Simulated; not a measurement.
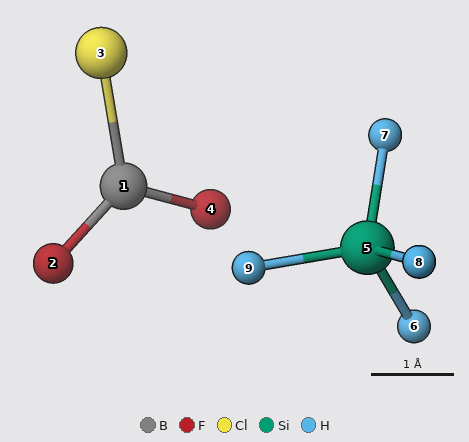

Fig. 1: The structure as given in the input (ball-and-stick view, seen at a tilt; atoms are numbered from 1 in the order of the input). Bond lengths as drawn: B–Cl 1.75 Å, B–F 1.31 to 1.32 Å and H–Si 1.48 to 1.49 Å.

## Run report: BSiH₄ClF₂, nudged elastic band

The run: nudged elastic band of BSiH₄ClF₂. Method and program: RKS B3LYP-D4/6-31G*.

It belongs to a series of runs on one base structure; here: band between the two ends. Figures and captions count atoms from 1; the log counts them from 0 in places.

## The input
```yaml
crystal:
  periodic: [false, false, false]
  atoms:
    - { symbol: B, position_ang: [0.073574, 0.668262, -0.239334] }
    - { symbol: F, position_ang: [-0.561216, 1.385029, 0.661527] }
    - { symbol: Cl, position_ang: [1.764314, 0.977039, -0.592503] }
    - { symbol: F, position_ang: [-0.576306, -0.277981, -0.88741] }
    - { symbol: Si, position_ang: [0.44049, -2.700311, 1.219239] }
    - { symbol: H, position_ang: [-0.910684, -3.172317, 0.824029] }
    - { symbol: H, position_ang: [1.342442, -2.707791, 0.040597] }
    - { symbol: H, position_ang: [0.993407, -3.57999, 2.281108] }
    - { symbol: H, position_ang: [0.338579, -1.31364, 1.750148] }
basis:
  gaussian: { orbitals: "6-31G*" }
hamiltonian:
  xc: b3lyp
  dispersion: d4
neb:
  order_check: false
  images: 7
  f_tol: 0.05
  max_iterations: 50
  final_atoms:
    - { symbol: B, position_ang: [0.05526758, -0.66088641, -0.27595063] }
    - { symbol: F, position_ang: [0.68053476, 0.40244662, 1.98747957] }
    - { symbol: Cl, position_ang: [1.0617724, 0.07963927, -1.52745559] }
    - { symbol: F, position_ang: [-1.07253448, -0.01352832, 0.03320036] }
    - { symbol: Si, position_ang: [0.51780642, -2.4389197, 0.57879309] }
    - { symbol: H, position_ang: [0.3051739, -3.53468113, -0.40846034] }
    - { symbol: H, position_ang: [1.94219422, -2.45047968, 0.9962828] }
    - { symbol: H, position_ang: [-0.34945203, -2.69559273, 1.75989279] }
    - { symbol: H, position_ang: [-0.23616277, 0.59030208, 1.91361896] }
  initial_path:
    images:
      - { positions_ang: [[0.073574, 0.668262, -0.239334], [-0.561216, 1.385029, 0.661527], [1.764314, 0.977039, -0.592503], [-0.576306, -0.277981, -0.88741], [0.44049, -2.700311, 1.219239], [-0.910684, -3.172317, 0.824029], [1.342442, -2.707791, 0.040597], [0.993407, -3.57999, 2.281108], [0.338579, -1.31364, 1.750148]] }
      - { positions_ang: [[0.06276573, 0.50072053, -0.18456893], [-0.41759173, 1.04433177, 0.9085114], [1.73578954, 0.7207148, -0.67767695], [-0.70865828, -0.20550886, -0.83860351], [0.44369784, -2.54592363, 1.09536619], [-0.80159843, -3.13462743, 0.64288326], [1.46270732, -2.64423007, 0.12586071], [0.81652227, -3.21636189, 2.25420147], [0.31096574, -1.24081521, 1.73142735]] }
      - { positions_ang: [[0.05195746, 0.33317905, -0.12980385], [-0.27396746, 0.70363454, 1.1554958], [1.70726507, 0.46439059, -0.7628509], [-0.84101057, -0.13303671, -0.78979701], [0.44690569, -2.39153627, 0.97149338], [-0.69251286, -3.09693786, 0.46173752], [1.58297264, -2.58066915, 0.21112442], [0.63963754, -2.85273378, 2.22729494], [0.28335248, -1.16799041, 1.71270669]] }
      - { positions_ang: [[0.0411492, 0.16563758, -0.07503878], [-0.13034319, 0.3629373, 1.40248021], [1.67874061, 0.20806639, -0.84802485], [-0.97336285, -0.06056457, -0.74099052], [0.45011353, -2.2371489, 0.84762057], [-0.5834273, -3.05924829, 0.28059178], [1.70323796, -2.51710822, 0.29638813], [0.46275282, -2.48910567, 2.20038841], [0.25573922, -1.09516562, 1.69398604]] }
      - { positions_ang: [[0.03034093, -0.0019039, -0.0202737], [0.01328109, 0.02224007, 1.64946461], [1.65021614, -0.04825781, -0.9331988], [-1.10571513, 0.01190758, -0.69218402], [0.45332137, -2.08276154, 0.72374776], [-0.47434173, -3.02155872, 0.09944605], [1.82350328, -2.45354729, 0.38165184], [0.28586809, -2.12547757, 2.17348189], [0.22812596, -1.02234083, 1.67526539]] }
      - { positions_ang: [[0.03657259, -0.16664953, -0.08419293], [0.1800945, 0.11729171, 1.73396835], [1.50310521, -0.01628354, -1.081763], [-1.09741997, 0.00554861, -0.51083793], [0.46944263, -2.17180108, 0.68750909], [-0.27946282, -3.14983932, -0.02753055], [1.85317602, -2.45278039, 0.53530958], [0.12703806, -2.26800636, 2.07008461], [0.11205378, -0.6191801, 1.73485378]] }
      - { positions_ang: [[0.04280426, -0.33139516, -0.14811217], [0.34690792, 0.21234335, 1.81847209], [1.35599427, 0.01569073, -1.2303272], [-1.08912481, -0.00081037, -0.32949183], [0.48556389, -2.26084062, 0.65127043], [-0.08458391, -3.27811993, -0.15450715], [1.88284875, -2.45201349, 0.68896732], [-0.03179197, -2.41053515, 1.96668734], [-0.0040184, -0.21601937, 1.79444217]] }
      - { positions_ang: [[0.04903592, -0.49614078, -0.2120314], [0.51372134, 0.30739498, 1.90297583], [1.20888334, 0.047665, -1.3788914], [-1.08082965, -0.00716934, -0.14814574], [0.50168516, -2.34988016, 0.61503176], [0.11029499, -3.40640053, -0.28148374], [1.91252149, -2.45124658, 0.84262506], [-0.190622, -2.55306394, 1.86329006], [-0.12009059, 0.18714136, 1.85403056]] }
      - { positions_ang: [[0.05526758, -0.66088641, -0.27595063], [0.68053476, 0.40244662, 1.98747957], [1.0617724, 0.07963927, -1.52745559], [-1.07253448, -0.01352832, 0.03320036], [0.51780642, -2.4389197, 0.57879309], [0.3051739, -3.53468113, -0.40846034], [1.94219422, -2.45047968, 0.9962828], [-0.34945203, -2.69559273, 1.75989279], [-0.23616277, 0.59030208, 1.91361896]] }
```

Hardware: 2 threads of Intel Xeon @ 2.50GHz (Skylake/Cascade Lake), 32 GiB of memory available, shared host.

Run as:
```bash
dft run input.yaml --threads 2 --pin off --max-ram 3072MiB --backend cpu --events-out ev --progress --plain --runs-dir out
```

## Output
```
Engine: dft, x86_64-unknown-linux-gnu
Functional definition: B3LYP
  parameter a0 = 0.2
  parameter ax = 0.72
  parameter ac = 0.81
  exchange = (1 - a0 - ax)*slater_x + ax*b88_x + a0*exact_x
  correlation = (1 - ac)*vwn_rpa_c + ac*lyp_c
929 factors; integrals over basis functions are off by at most 7.5e-4 eV
mean field evaluation 1: about -26577.4209 eV, gradient 3.5e1 eV
mean field evaluation 2: about -26575.5874 eV, gradient 5.2e1 eV
mean field evaluation 4: about -26579.3591 eV, gradient 9.3e-1 eV
mean field evaluation 8: about -26579.3793 eV, gradient 1.8e-2 eV
mean field -26579.37926576 eV, -976.7741718662 hartree, gradient 2.0e-5 eV, S^2 0.000000; 0 other end points of the search recorded, 0 dependent functions left out
the calculation of the forces begins
reference -26579.37951206 eV, -976.7741809178 hartree; 29, 29 occupied and 62, 62 virtual orbitals, 929 factors
929 factors; integrals over basis functions are off by at most 7.3e-4 eV
mean field evaluation 16: about -26573.8295 eV, gradient 5.1e1 eV
mean field -26577.43411125 eV, -976.7026887566 hartree, gradient 3.7e-5 eV, S^2 0.000000; 0 other end points of the search recorded, 0 dependent functions left out
[... from here on the field's lines of each further geometry are left out, up to the last ...]
NEB iter   1: max|band force component| = 8.641e1 eV/Å  barrier→ = 15.8997 eV  barrier← = 13.9940 eV  Δτ_max = 0.2000 Å  (227 SCF iters)
NEB iter   2: max|band force component| = 2.353e1 eV/Å  barrier→ = 5.1065 eV  barrier← = 3.2008 eV  Δτ_max = 0.2000 Å  (222 SCF iters)
NEB iter   3: max|band force component| = 1.458e1 eV/Å  barrier→ = 3.4167 eV  barrier← = 1.5110 eV  Δτ_max = 0.2000 Å  (215 SCF iters)
NEB iter   4: max|band force component| = 5.942e0 eV/Å  barrier→ = 3.0767 eV  barrier← = 1.1709 eV  Δτ_max = 0.1988 Å  (202 SCF iters)
NEB iter   5: max|band force component| = 2.358e0 eV/Å  barrier→ = 3.0635 eV  barrier← = 1.1578 eV  Δτ_max = 0.1656 Å  (198 SCF iters)
NEB iter   6: max|band force component| = 9.001e-1 eV/Å  barrier→ = 3.0459 eV  barrier← = 1.1402 eV  Δτ_max = 0.1529 Å  (193 SCF iters)
NEB iter   7: max|band force component| = 7.027e-1 eV/Å  barrier→ = 3.0072 eV  barrier← = 1.1015 eV  Δτ_max = 0.1264 Å  (191 SCF iters)
NEB iter   8: max|band force component| = 8.161e-1 eV/Å  barrier→ = 2.9260 eV  barrier← = 1.0203 eV  Δτ_max = 0.0634 Å  (190 SCF iters)
NEB iter   9: max|band force component| = 5.742e-1 eV/Å  barrier→ = 2.8799 eV  barrier← = 0.9742 eV  Δτ_max = 0.0635 Å  (187 SCF iters)
NEB iter  10: max|band force component| = 1.029e0 eV/Å  barrier→ = 2.9184 eV  barrier← = 1.0127 eV  Δτ_max = 0.0318 Å  (186 SCF iters)
NEB iter  11: max|band force component| = 4.235e-1 eV/Å  barrier→ = 2.9458 eV  barrier← = 1.0401 eV  CI = image 4  Δτ_max = 0.0317 Å  (187 SCF iters)
NEB iter  12: max|band force component| = 5.163e-1 eV/Å  barrier→ = 2.9490 eV  barrier← = 1.0433 eV  CI = image 4  Δτ_max = 0.0159 Å  (182 SCF iters)
NEB iter  13: max|band force component| = 3.322e-1 eV/Å  barrier→ = 2.9453 eV  barrier← = 1.0396 eV  CI = image 4  Δτ_max = 0.0318 Å  (171 SCF iters)
NEB iter  14: max|band force component| = 7.022e-1 eV/Å  barrier→ = 2.9374 eV  barrier← = 1.0317 eV  CI = image 4  Δτ_max = 0.0159 Å  (170 SCF iters)
NEB iter  15: max|band force component| = 3.341e-1 eV/Å  barrier→ = 2.9349 eV  barrier← = 1.0291 eV  CI = image 4  Δτ_max = 0.0159 Å  (164 SCF iters)
NEB iter  16: max|band force component| = 1.741e-1 eV/Å  barrier→ = 2.9334 eV  barrier← = 1.0277 eV  CI = image 4  Δτ_max = 0.0317 Å  (166 SCF iters)
NEB iter  17: max|band force component| = 2.765e-1 eV/Å  barrier→ = 2.9331 eV  barrier← = 1.0274 eV  CI = image 4  Δτ_max = 0.0159 Å  (170 SCF iters)
NEB iter  18: max|band force component| = 1.580e-1 eV/Å  barrier→ = 2.9340 eV  barrier← = 1.0283 eV  CI = image 4  Δτ_max = 0.0159 Å  (167 SCF iters)
NEB iter  19: max|band force component| = 1.783e-1 eV/Å  barrier→ = 2.9337 eV  barrier← = 1.0280 eV  CI = image 4  Δτ_max = 0.0080 Å  (161 SCF iters)
NEB iter  20: max|band force component| = 9.902e-2 eV/Å  barrier→ = 2.9334 eV  barrier← = 1.0277 eV  CI = image 4  Δτ_max = 0.0079 Å  (162 SCF iters)
the calculation of the forces begins
reference -26577.39623503 eV, -976.7012968311 hartree; 29, 29 occupied and 62, 62 virtual orbitals, 930 factors
929 factors; integrals over basis functions are off by at most 7.2e-4 eV
mean field evaluation 1120: about -26576.3893 eV, gradient 2.0e-4 eV
mean field -26576.38934488 eV, -976.6642943008 hartree, gradient 2.5e-5 eV, S^2 0.000000; 1 other end points of the search recorded, 0 dependent functions left out
the calculation of the forces begins
reference -26576.38957243 eV, -976.6643026630 hartree; 29, 29 occupied and 62, 62 virtual orbitals, 929 factors
NEB iter  21: max|band force component| = 3.328e-2 eV/Å  barrier→ = 2.9332 eV  barrier← = 1.0275 eV  CI = image 4  Δτ_max = 0.0000 Å  (343 SCF iters)
```

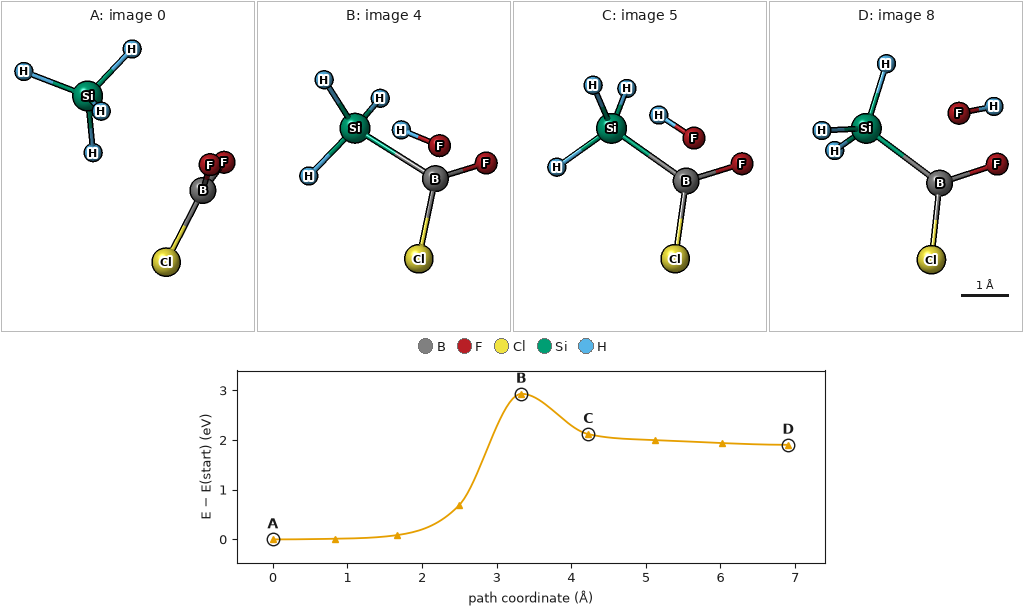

Fig. 2: Images of the last band (counted from 0; ball-and-stick, seen at a tilt) above the energy along the path; the line is a cubic interpolation that uses the forces. The highest image is number 4, 2.933 eV above the start and 1.028 eV above the end (the climbing image); the end lies 1.906 eV above the start. The path is 6.91 Å long. The band converged in 21 iterations.

```
Total energy: -26576.70659268 eV, -976.6759529422 hartree
Atom 0 at     0.147750    -0.242813     0.027499 Å, force    -0.006056     0.015695    -0.000347 eV/Å
Atom 1 at    -0.058830     0.533957     1.455933 Å, force     0.007168    -0.008928    -0.004962 eV/Å
Atom 2 at     1.615939     0.401490    -0.772349 Å, force    -0.006318    -0.005529     0.003554 eV/Å
Atom 3 at    -1.012627    -0.178584    -0.627864 Å, force     0.001855    -0.002433     0.007123 eV/Å
Atom 4 at     0.469434    -2.305007     0.784062 Å, force     0.003356    -0.010887     0.008338 eV/Å
Atom 5 at    -0.628690    -3.074164     0.152598 Å, force     0.002154    -0.000261    -0.005656 eV/Å
Atom 6 at     1.799001    -2.713362     0.279274 Å, force     0.001788     0.000792     0.002422 eV/Å
Atom 7 at     0.428189    -2.566756     2.256394 Å, force    -0.004312    -0.001562    -0.002925 eV/Å
Atom 8 at     0.144434    -0.576462     1.501854 Å, force     0.000365     0.013113    -0.007549 eV/Å
Dipole moment:    -0.025033    -0.376209     0.320452 e Å
this run last wrote the band of iteration 21 to [file]
```

## The last band as extended XYZ (Å, eV, eV/Å)
```
9
Properties=species:S:1:pos:R:3:forces:R:3 image=0 energy=-26579.63960
B     0.0736    0.6683   -0.2393   -0.0047   0.0155   0.0158
F    -0.5612    1.3850    0.6615    0.0015  -0.0045  -0.0053
Cl    1.7643    0.9770   -0.5925    0.0069   0.0007  -0.0030
F    -0.5763   -0.2780   -0.8874   -0.0048  -0.0114  -0.0081
Si    0.4405   -2.7003    1.2192   -0.0056  -0.0033  -0.0028
H    -0.9107   -3.1723    0.8240    0.0102   0.0050   0.0035
H     1.3424   -2.7078    0.0406   -0.0031  -0.0001   0.0046
H     0.9934   -3.5800    2.2811   -0.0032   0.0022  -0.0036
H     0.3386   -1.3136    1.7501    0.0028  -0.0041  -0.0011
9
Properties=species:S:1:pos:R:3:forces:R:3 image=1 energy=-26579.62626
B     0.0215    0.6750   -0.2052    0.0286  -0.0091   0.0018
F    -0.3345    1.3672    0.8542   -0.0159   0.0082  -0.0139
Cl    1.6440    0.8231   -0.8610    0.0002   0.0121   0.0038
F    -0.8502   -0.1262   -0.7827   -0.0071   0.0011  -0.0032
Si    0.4837   -2.6985    1.2074   -0.0017  -0.0038   0.0027
H    -0.7358   -3.1748    0.5090   -0.0062   0.0004   0.0080
H     1.6443   -2.7553    0.2838   -0.0060   0.0026  -0.0072
H     0.7449   -3.5398    2.4028    0.0080  -0.0088  -0.0027
H     0.2868   -1.2924    1.6491    0.0001  -0.0027   0.0107
9
Properties=species:S:1:pos:R:3:forces:R:3 image=2 energy=-26579.55411
B    -0.0150    0.5317   -0.0875    0.0006   0.0825  -0.0494
F    -0.1712    1.1584    1.0595   -0.0283   0.1023  -0.0641
Cl    1.5501    0.5292   -0.8937   -0.0148   0.0556  -0.0258
F    -1.0509   -0.0431   -0.6650    0.0026   0.0440  -0.0109
Si    0.5194   -2.5966    1.1193    0.0090  -0.0427   0.0416
H    -0.5933   -3.0983    0.2749    0.0117  -0.0138   0.0279
H     1.8161   -2.7989    0.4271   -0.0138  -0.0178   0.0175
H     0.5180   -3.2531    2.4463    0.0105  -0.1449   0.0245
H     0.3314   -1.1511    1.3764    0.0226  -0.0654   0.0387
9
Properties=species:S:1:pos:R:3:forces:R:3 image=3 energy=-26578.95237
B     0.0643    0.1854    0.0784   -0.1919   0.9423   0.1327
F    -0.1213    0.8452    1.2324   -0.1310   0.6540  -0.4360
Cl    1.6111    0.3771   -0.7863   -0.0102  -0.0155   0.0156
F    -0.9954   -0.2125   -0.6168    0.0444  -0.0447   0.0427
Si    0.4774   -2.4226    0.9721    0.0189  -0.2612   0.3754
H    -0.6309   -3.0327    0.2013    0.0005   0.0982   0.0495
H     1.7808   -2.6793    0.3189   -0.0365   0.0821   0.0500
H     0.4629   -2.8090    2.3881    0.0672  -0.5725   0.2500
H     0.2556   -0.9734    1.2693    0.2386  -0.8826  -0.4799
9
Properties=species:S:1:pos:R:3:forces:R:3 image=4 energy=-26576.70636
B     0.1477   -0.2428    0.0275   -0.0061   0.0157  -0.0003
F    -0.0588    0.5340    1.4559    0.0072  -0.0089  -0.0050
Cl    1.6159    0.4015   -0.7723   -0.0063  -0.0055   0.0036
F    -1.0126   -0.1786   -0.6279    0.0019  -0.0024   0.0071
Si    0.4694   -2.3050    0.7841    0.0034  -0.0109   0.0083
H    -0.6287   -3.0742    0.1526    0.0022  -0.0003  -0.0057
H     1.7990   -2.7134    0.2793    0.0018   0.0008   0.0024
H     0.4282   -2.5668    2.2564   -0.0043  -0.0016  -0.0029
H     0.1444   -0.5765    1.5019    0.0004   0.0131  -0.0075
9
Properties=species:S:1:pos:R:3:forces:R:3 image=5 energy=-26577.51816
B     0.1873   -0.4742   -0.2561    0.0313  -0.1167  -0.1466
F    -0.1024    0.4816    1.7049   -0.0067  -0.0054   0.1145
Cl    1.5782    0.4846   -0.8149   -0.0028   0.0234  -0.0303
F    -1.0171   -0.1396   -0.6879    0.0053   0.0276  -0.0374
Si    0.4952   -2.3231    0.5730    0.0035  -0.0190  -0.1132
H    -0.5701   -3.2611    0.1394    0.0163  -0.0879   0.0010
H     1.8447   -2.8401    0.2454    0.0101  -0.0783  -0.0068
H     0.4194   -2.2806    2.0791   -0.0235   0.1551  -0.0833
H     0.0695   -0.3693    2.0745   -0.0333   0.1013   0.3022
9
Properties=species:S:1:pos:R:3:forces:R:3 image=6 energy=-26577.63731
B     0.1593   -0.5677   -0.3826   -0.0081  -0.0044  -0.0080
F     0.2310    0.5392    1.8483    0.0282   0.0023   0.0147
Cl    1.4505    0.3766   -1.1444   -0.0026  -0.0085  -0.0237
F    -1.0848   -0.1520   -0.5525   -0.0034   0.0016   0.0132
Si    0.5218   -2.3480    0.5320    0.0017  -0.0011  -0.0085
H    -0.3064   -3.4319   -0.0637    0.0164  -0.0116  -0.0183
H     1.9548   -2.7294    0.4861    0.0066   0.0070   0.0157
H     0.1204   -2.2568    1.9723   -0.0252  -0.0006  -0.0068
H    -0.1419   -0.1517    2.3619   -0.0136   0.0153   0.0217
9
Properties=species:S:1:pos:R:3:forces:R:3 image=7 energy=-26577.69855
B     0.1168   -0.6177   -0.3499   -0.0024  -0.0024   0.0045
F     0.5509    0.4385    1.8920    0.0257  -0.0095   0.0061
Cl    1.2942    0.2241   -1.3710   -0.0107  -0.0094  -0.0146
F    -1.1035   -0.0972   -0.2839   -0.0010   0.0074   0.0218
Si    0.5256   -2.3831    0.5604   -0.0010  -0.0022  -0.0006
H    -0.0161   -3.5141   -0.2453    0.0195  -0.0048  -0.0171
H     1.9851   -2.5765    0.7461    0.0011   0.0101   0.0164
H    -0.1425   -2.4336    1.8928   -0.0200  -0.0153  -0.0076
H    -0.3060    0.2378    2.2163   -0.0112   0.0261  -0.0090
9
Properties=species:S:1:pos:R:3:forces:R:3 image=8 energy=-26577.73388
B     0.0553   -0.6609   -0.2760    0.0063  -0.0014   0.0095
F     0.6805    0.4024    1.9875   -0.0137  -0.0035  -0.0074
Cl    1.0618    0.0796   -1.5275   -0.0068  -0.0035   0.0045
F    -1.0725   -0.0135    0.0332    0.0058   0.0053   0.0016
Si    0.5178   -2.4389    0.5788    0.0001   0.0094  -0.0136
H     0.3052   -3.5347   -0.4085    0.0005  -0.0083   0.0002
H     1.9422   -2.4505    0.9963    0.0027  -0.0007   0.0018
H    -0.3495   -2.6956    1.7599   -0.0012   0.0035   0.0028
H    -0.2362    0.5903    1.9136    0.0062  -0.0008   0.0006
```

## Summary

```csv
quantity,value
outcome,converged
"highest image above the start",2.933 eV
"highest image above the end",1.028 eV
wall time,7.8 min (CPU time 15 min)
peak memory,0.21 GiB
```

## Remarks

Whether the highest image is a saddle point, and of what order, was not checked.
